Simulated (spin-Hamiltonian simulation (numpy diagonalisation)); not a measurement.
# Powder EPR of a nitrogen-centred radical at 9.8 GHz

The curve is the simulated first-derivative EPR signal of a nitrogen-centred radical in a powder at 9.8 GHz. The parameters are chosen ones, not those of a real sample.

Parameters: spin S = 1/2; g = 2.0076, 2.0055 and 2.0022 along x, y and z; A⊥(¹⁴N) = 13.3 MHz and A∥(¹⁴N) = 100 MHz; line width 0.8 mT from peak to peak.

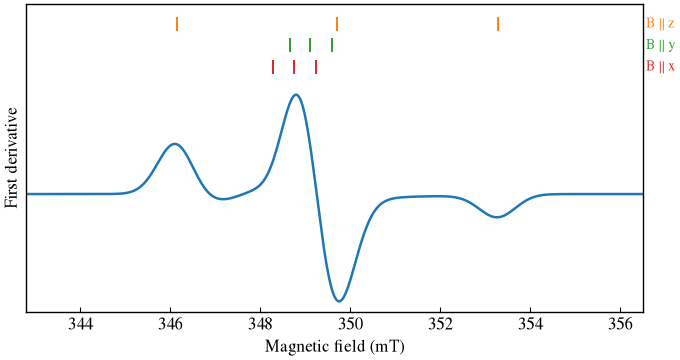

The marks above the curve show where single crystallites absorb with the field along the named axis, the nucleus included. The ¹⁴N nucleus (spin 1) splits the signal into three. The widest comb belongs to crystallites whose z axis lies along the field: 346.1 to 353.3 mT in steps of 3.57 mT, which is |A| = 100 MHz at g = 2.002.
